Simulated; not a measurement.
Run report: InNH$_{6}$O$_{2}$, geometry relaxation (part 1 of 2)

- system: InNH$_{6}$O$_{2}$
- method: RKS B3LYP-D4/def2-SVP

The input holds or restrains some coordinates. It belongs to a series of runs on one base structure; here: pulled along the bonds that form and break, towards end B.

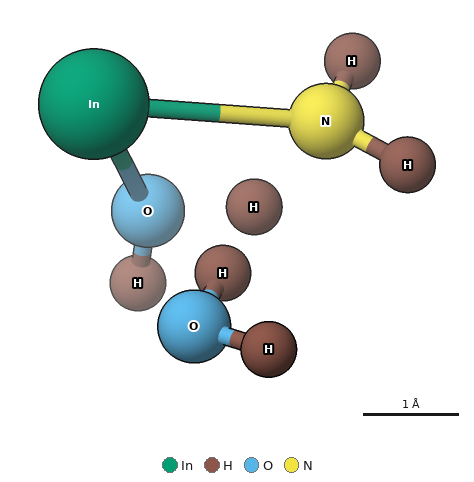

Fig. 1: The structure as given in the input (ball-and-stick view, seen at a tilt). Sticks mark near contacts. Bond lengths as drawn: H–N 1.02 Å, H–O 0.96 to 1.02 Å, In–N 2.49 Å and In–O 2.32 Å.

Input file
```yaml
crystal:
  periodic: [false, false, false]
  atoms:
    - { symbol: In, position_ang: [1.4676, -1.3735, 0.1719] }
    - { symbol: H, position_ang: [-0.5907, -0.4087, -0.0521] }
    - { symbol: O, position_ang: [-1.013, -1.1904, -0.554] }
    - { symbol: O, position_ang: [0.1043, -0.1546, 1.6062] }
    - { symbol: H, position_ang: [-0.0294, 0.3407, 0.285] }
    - { symbol: "N", position_ang: [0.7346, 0.8484, -0.6888] }
    - { symbol: H, position_ang: [-1.3793, -0.845, -1.3707] }
    - { symbol: H, position_ang: [-0.6553, -0.1198, 2.1871] }
    - { symbol: H, position_ang: [1.2351, 1.5977, -0.2212] }
    - { symbol: H, position_ang: [0.1261, 1.3052, -1.3634] }
basis:
  gaussian: { orbitals: def2-SVP }
hamiltonian:
  xc: b3lyp
  dispersion: d4
relax:
  f_tol: 0.15
  max_steps: 25
  restrain:
    - { distance: [0, 5], at: 2.13, k: 30.0 }
    - { distance: [4, 1], at: 0.62, k: 30.0 }
    - { distance: [0, 1], at: 3.03, k: 30.0 }
    - { distance: [4, 5], at: 2.32, k: 30.0 }
```

Launched with:
```bash
dft run input.yaml --threads 2 --pin off --max-ram 3072MiB --backend cpu --events-out ev --progress --plain --runs-dir out
```

What the program printed
```
The last accepted step is kept in [file] (removed where the run ends without a failure and the disk answers)
Engine: dft, aarch64-unknown-linux-gnu
Functional definition: B3LYP
  parameter a0 = 0.2
  parameter ax = 0.72
  parameter ac = 0.81
  exchange = (1 - a0 - ax)*slater_x + ax*b88_x + a0*exact_x
  correlation = (1 - ac)*vwn_rpa_c + ac*lyp_c
1138 factors; integrals over basis functions are off by at most 2.9e-4 eV
mean field evaluation 1: about -10840.1401 eV, gradient 8.1e1 eV
mean field evaluation 2: about -10782.4991 eV, gradient 1.7e2 eV
mean field evaluation 4: about -10851.8100 eV, gradient 1.8e1 eV
mean field evaluation 8: about -10852.4348 eV, gradient 3.9e-1 eV
mean field evaluation 16: about -10852.4564 eV, gradient 2.6e-5 eV
mean field -10852.45643969 eV, -398.8204180995 hartree, gradient 2.5e-5 eV, S^2 0.000000; 0 other end points of the search recorded, 0 dependent functions left out
the calculation of the forces begins
reference -10852.45668173 eV, -398.8204269942 hartree; 25, 25 occupied and 73, 73 virtual orbitals, 1138 factors
relax step   1: F+E_penalty+E_count = -10852.76504908 eV  Δ(F+E_penalty+E_count) = +0.000e0 eV  max|allowed force component| = 4.438e0 eV/Å  E_restraint = 26.90061845 eV  max|allowed force component, restraints' pulls added| = 1.971e1 eV/Å  Δτ_max = 0.0000 Å  (27 SCF iters, accepted)
  distance In 0 - N 5 = 2.4930 Å
  distance H 4 - H 1 = 0.9951 Å
  distance In 0 - H 1 = 2.2842 Å
  distance H 4 - N 5 = 1.3378 Å
these checks for a lower state are left out or cut short: starts, cluster_reference, orbital_swaps, neighbouring_geometries, increment
1138 factors; integrals over basis functions are off by at most 3.7e-4 eV
mean field -10851.61809858 eV, -398.7896096318 hartree, gradient 1.2e-5 eV, S^2 0.000000; 0 other end points of the search recorded, 0 dependent functions left out
[... from here on the field's lines of each further geometry are left out, up to the last ...]
relax step   2: F+E_penalty+E_count = -10851.93655821 eV  Δ(F+E_penalty+E_count) = +8.285e-1 eV  max|allowed force component| = 4.580e0 eV/Å  E_restraint = 12.71526213 eV  max|allowed force component, restraints' pulls added| = 1.374e1 eV/Å  Δτ_max = 0.1937 Å  (30 SCF iters, accepted)
relax step   3: F+E_penalty+E_count = -10851.55778038 eV  Δ(F+E_penalty+E_count) = +3.788e-1 eV  max|allowed force component| = 5.342e0 eV/Å  E_restraint = 5.02669161 eV  max|allowed force component, restraints' pulls added| = 7.581e0 eV/Å  Δτ_max = 0.1948 Å  (33 SCF iters, accepted)
relax step   4: F+E_penalty+E_count = -10851.86691566 eV  Δ(F+E_penalty+E_count) = -3.091e-1 eV  max|allowed force component| = 4.753e0 eV/Å  E_restraint = 1.60230092 eV  max|allowed force component, restraints' pulls added| = 2.561e0 eV/Å  Δτ_max = 0.1947 Å  (34 SCF iters, accepted)
relax step   5: F+E_penalty+E_count = -10851.83045947 eV  Δ(F+E_penalty+E_count) = +3.646e-2 eV  max|allowed force component| = 6.544e0 eV/Å  E_restraint = 0.92425523 eV  max|allowed force component, restraints' pulls added| = 3.252e0 eV/Å  Δτ_max = 0.1941 Å  (30 SCF iters, accepted)
relax step   6: F+E_penalty+E_count = -10852.14027284 eV  Δ(F+E_penalty+E_count) = -3.098e-1 eV  max|allowed force component| = 5.982e0 eV/Å  E_restraint = 0.87929027 eV  max|allowed force component, restraints' pulls added| = 1.519e0 eV/Å  Δτ_max = 0.2000 Å  (29 SCF iters, accepted)
relax step   7: F+E_penalty+E_count = -10852.20281341 eV  Δ(F+E_penalty+E_count) = -6.254e-2 eV  max|allowed force component| = 5.293e0 eV/Å  E_restraint = 0.83495544 eV  max|allowed force component, restraints' pulls added| = 1.317e0 eV/Å  Δτ_max = 0.1911 Å  (30 SCF iters, accepted)
relax step   8: F+E_penalty+E_count = -10852.29315977 eV  Δ(F+E_penalty+E_count) = -9.035e-2 eV  max|allowed force component| = 4.905e0 eV/Å  E_restraint = 0.75680779 eV  max|allowed force component, restraints' pulls added| = 3.703e-1 eV/Å  Δτ_max = 0.2000 Å  (30 SCF iters, accepted)
relax step   9: F+E_penalty+E_count = -10852.32991127 eV  Δ(F+E_penalty+E_count) = -3.675e-2 eV  max|allowed force component| = 4.912e0 eV/Å  E_restraint = 0.73867200 eV  max|allowed force component, restraints' pulls added| = 4.879e-1 eV/Å  Δτ_max = 0.1208 Å  (30 SCF iters, accepted)
relax step  10: F+E_penalty+E_count = -10852.36644012 eV  Δ(F+E_penalty+E_count) = -3.653e-2 eV  max|allowed force component| = 4.661e0 eV/Å  E_restraint = 0.72923348 eV  max|allowed force component, restraints' pulls added| = 1.439e0 eV/Å  Δτ_max = 0.1950 Å  (29 SCF iters, accepted)
relax step  11: F+E_penalty+E_count = -10852.38948494 eV  Δ(F+E_penalty+E_count) = -2.304e-2 eV  max|allowed force component| = 4.501e0 eV/Å  E_restraint = 0.72646933 eV  max|allowed force component, restraints' pulls added| = 1.229e0 eV/Å  Δτ_max = 0.1945 Å  (29 SCF iters, accepted)
relax step  12: F+E_penalty+E_count = -10852.42359456 eV  Δ(F+E_penalty+E_count) = -3.411e-2 eV  max|allowed force component| = 4.422e0 eV/Å  E_restraint = 0.71899565 eV  max|allowed force component, restraints' pulls added| = 4.944e-1 eV/Å  Δτ_max = 0.1054 Å  (29 SCF iters, accepted)
relax step  13: F+E_penalty+E_count = -10852.48233690 eV  Δ(F+E_penalty+E_count) = -5.874e-2 eV  max|allowed force component| = 4.317e0 eV/Å  E_restraint = 0.71316942 eV  max|allowed force component, restraints' pulls added| = 3.333e-1 eV/Å  Δτ_max = 0.2000 Å  (29 SCF iters, accepted)
relax step  14: F+E_penalty+E_count = -10852.52594713 eV  Δ(F+E_penalty+E_count) = -4.361e-2 eV  max|allowed force component| = 4.675e0 eV/Å  E_restraint = 0.72180160 eV  max|allowed force component, restraints' pulls added| = 8.814e-1 eV/Å  Δτ_max = 0.1947 Å  (28 SCF iters, accepted)
relax step  15: F+E_penalty+E_count = -10852.53977492 eV  Δ(F+E_penalty+E_count) = -1.383e-2 eV  max|allowed force component| = 4.582e0 eV/Å  E_restraint = 0.70568992 eV  max|allowed force component, restraints' pulls added| = 4.651e-1 eV/Å  Δτ_max = 0.0317 Å  (29 SCF iters, accepted)
relax step  16: F+E_penalty+E_count = -10852.55657063 eV  Δ(F+E_penalty+E_count) = -1.680e-2 eV  max|allowed force component| = 4.252e0 eV/Å  E_restraint = 0.68435176 eV  max|allowed force component, restraints' pulls added| = 3.762e-1 eV/Å  Δτ_max = 0.1333 Å  (29 SCF iters, accepted)
relax step  17: F+E_penalty+E_count = -10852.64344408 eV  Δ(F+E_penalty+E_count) = -8.687e-2 eV  max|allowed force component| = 4.172e0 eV/Å  E_restraint = 0.76242196 eV  max|allowed force component, restraints' pulls added| = 6.766e-1 eV/Å  Δτ_max = 0.0912 Å  (29 SCF iters, accepted)
relax step  18: F+E_penalty+E_count = -10852.65518589 eV  Δ(F+E_penalty+E_count) = -1.174e-2 eV  max|allowed force component| = 4.290e0 eV/Å  E_restraint = 0.75490599 eV  max|allowed force component, restraints' pulls added| = 5.487e-1 eV/Å  Δτ_max = 0.0578 Å  (29 SCF iters, accepted)
relax step  19: F+E_penalty+E_count = -10852.65620503 eV  Δ(F+E_penalty+E_count) = -1.019e-3 eV  max|allowed force component| = 4.461e0 eV/Å  E_restraint = 0.74642467 eV  max|allowed force component, restraints' pulls added| = 4.450e-1 eV/Å  Δτ_max = 0.0949 Å  (29 SCF iters, accepted)
relax step  20: F+E_penalty+E_count = -10852.60537021 eV  Δ(F+E_penalty+E_count) = +5.083e-2 eV  max|allowed force component| = 4.721e0 eV/Å  E_restraint = 0.70482935 eV  max|allowed force component, restraints' pulls added| = 5.911e-1 eV/Å  Δτ_max = 0.1718 Å  (29 SCF iters, rejected (line search))
the calculation of the forces begins
reference -10852.31619747 eV, -398.8152642929 hartree; 25, 25 occupied and 73, 73 virtual orbitals, 1138 factors
relax step  21: F+E_penalty+E_count = -10852.64389753 eV  Δ(F+E_penalty+E_count) = +1.231e-2 eV  max|allowed force component| = 4.516e0 eV/Å  E_restraint = 0.71714901 eV  max|allowed force component, restraints' pulls added| = 1.075e-1 eV/Å  Δτ_max = 0.0857 Å  (29 SCF iters, accepted)
  distance In 0 - N 5 = 2.1469 Å
  distance H 4 - H 1 = 0.8373 Å
  distance In 0 - H 1 = 3.0346 Å
  distance H 4 - N 5 = 2.3370 Å
1138 factors; integrals over basis functions are off by at most 8.1e-4 eV
mean field evaluation 160: about -10852.2955 eV, gradient 1.0e-1 eV
```

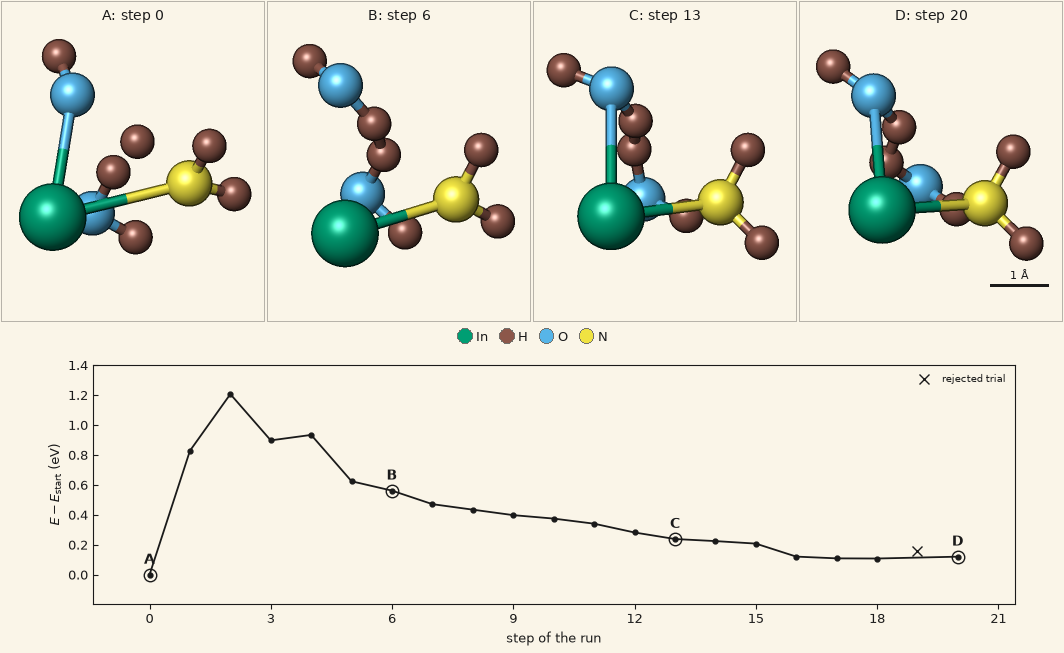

Fig. 2: Frames of the restrained relaxation (ball-and-stick view, seen at a tilt) above the curves, on which the letters mark them (the first geometry is step 0 here and step 1 in the log).

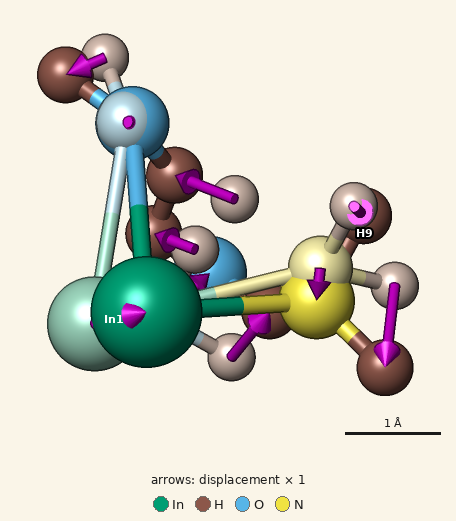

Fig. 3: Start (faint) and end (solid) with the displacements as pink arrows, at true length (ball-and-stick view, seen at a tilt). The two geometries are laid on each other by the best rigid fit. H10 moves most after the best rigid fit: 1.15 Å. Largest moves by element: H 1.15 Å, In 0.88 Å, O 0.82 Å, N 0.35 Å. Among the contacts that change: O4–H5 1.417 → 1.026 Å, In1–N6 2.493 → 2.147 Å, In1–O4 2.324 → 2.588 Å, H2–H5 0.995 → 0.837 Å. New bonds form: O4–H5 (1.42 → 1.03 Å). Among the angles that change: In1–N6–H10 143.6° → 117.1°, In1–O4–H8 149.2° → 136.7°, H2–O3–H7 107.5° → 95.1°. The energy rises by 0.121 eV in 20 geometry steps. The largest force component goes from 4.4 to 4.5 eV/Å. The line search rejected the trial step at point 19 (counted from 0) and went back. (Atoms are counted from 1 in the order of the input.)

```
mean field -10852.31596621 eV, -398.8152557942 hartree, gradient 1.1e-5 eV, S^2 0.000000; 1 other end points of the search recorded, 0 dependent functions left out
the calculation of the forces begins
reference -10852.31619747 eV, -398.8152642929 hartree; 25, 25 occupied and 73, 73 virtual orbitals, 1138 factors
Total energy: -10852.64412879 eV, -398.8273155467 hartree
Atom 0 at     2.020651    -0.838962     0.073903 Å, force     0.437377    -0.347833     0.273326 eV/Å
Atom 1 at    -1.003790    -0.699995     0.279782 Å, force    -3.168211    -4.515929    -3.600277 eV/Å
Atom 2 at    -1.594838    -0.507807    -0.483657 Å, force     0.013243    -0.048660    -0.064281 eV/Å
Atom 3 at     0.023075    -0.115539     1.551402 Å, force    -0.000220    -0.031374    -0.107532 eV/Å
Atom 4 at    -0.612911    -0.125417     0.746825 Å, force     2.723893     4.410628     4.089151 eV/Å
Atom 5 at     0.798538     0.578742    -0.977566 Å, force    -0.003311     0.497040    -0.615348 eV/Å
Atom 6 at    -0.876921    -0.106792    -1.054237 Å, force    -0.032225     0.084224     0.040260 eV/Å
Atom 7 at    -0.479068    -0.490052     2.290151 Å, force     0.015501    -0.008483     0.013589 eV/Å
Atom 8 at     0.634312     1.471775    -0.502930 Å, force    -0.030434    -0.002138     0.042024 eV/Å
Atom 9 at     1.090952     0.834047    -1.923674 Å, force     0.044387    -0.037475    -0.070910 eV/Å
Dipole moment:     0.221002     0.124620     0.244234 e Å
```

Trajectory as extended XYZ (Å, eV, eV/Å), 21 frames, from step=1 to step=21
```
10
Properties=species:S:1:pos:R:3:forces:R:3 step=1 energy=-10852.76505
In    1.4676   -1.3735    0.1719    0.7555  -0.6584   0.0881
H    -0.5907   -0.4087   -0.0521   -3.0883  -2.8806  -1.4322
O    -1.0130   -1.1904   -0.5540    0.1475  -0.1415   0.6452
O     0.1043   -0.1546    1.6062    0.4792   0.1921  -1.2122
H    -0.0294    0.3407    0.2850    3.4694   4.4379   0.6865
N     0.7346    0.8484   -0.6888   -1.4151  -1.1605   1.4941
H    -1.3793   -0.8450   -1.3707    0.0409   0.2412  -0.3895
H    -0.6553   -0.1198    2.1871   -0.4394  -0.2525   0.2508
H     1.2351    1.5977   -0.2212    0.0882   0.2610   0.2960
H     0.1261    1.3052   -1.3634   -0.0379  -0.0387  -0.4268
10
Properties=species:S:1:pos:R:3:forces:R:3 step=2 energy=-10851.93656
In    1.6108   -1.3368    0.1458    0.1468  -0.0233  -0.2832
H    -0.7480   -0.2957   -0.0492   -2.9521  -3.8460  -2.7104
O    -1.0098   -1.1732   -0.5484   -0.3142   0.4564   0.6398
O     0.1064   -0.1613    1.6071   -0.1484   0.6648  -1.7428
H    -0.1568    0.2486    0.3913    4.5800   3.4692   3.3359
N     0.8562    0.8077   -0.7754   -1.7612   0.3107   1.1183
H    -1.3806   -0.8514   -1.3765    0.0170   0.0332  -0.3903
H    -0.6566   -0.1256    2.1906   -0.3489  -0.1985   0.1931
H     1.2378    1.5938   -0.2214    0.0090  -0.2788  -0.1355
H     0.1406    1.2939   -1.3639    0.7721  -0.5876  -0.0248
10
Properties=species:S:1:pos:R:3:forces:R:3 step=3 energy=-10851.55778
In    1.7075   -1.2802    0.0915    0.0132   0.3302  -0.5874
H    -0.8471   -0.2546   -0.0334   -2.7714  -4.1658  -3.7622
O    -1.0216   -1.1668   -0.5400   -0.5198   1.1275   0.7013
O     0.0961   -0.1492    1.5874   -1.2175   1.1359  -2.0474
H    -0.2960    0.1917    0.5151    4.7808   2.1904   5.3418
N     0.9945    0.7795   -0.8500   -2.2214   1.6986   0.4546
H    -1.3791   -0.8503   -1.3811    0.0870  -0.0585  -0.2656
H    -0.6589   -0.1290    2.1926   -0.1247  -0.1926   0.1284
H     1.2398    1.5847   -0.2249    0.2935  -0.6959  -0.3508
H     0.1648    1.2741   -1.3573    1.6803  -1.3698   0.3874
```

The B3LYP-D4/def2-SVP relaxation behind this (10 atoms in its input) took 49 s on 2 threads of Arm Neoverse V2, with a peak memory of 0.22 GiB. The host was shared, so the time is rough. The program was a development build.
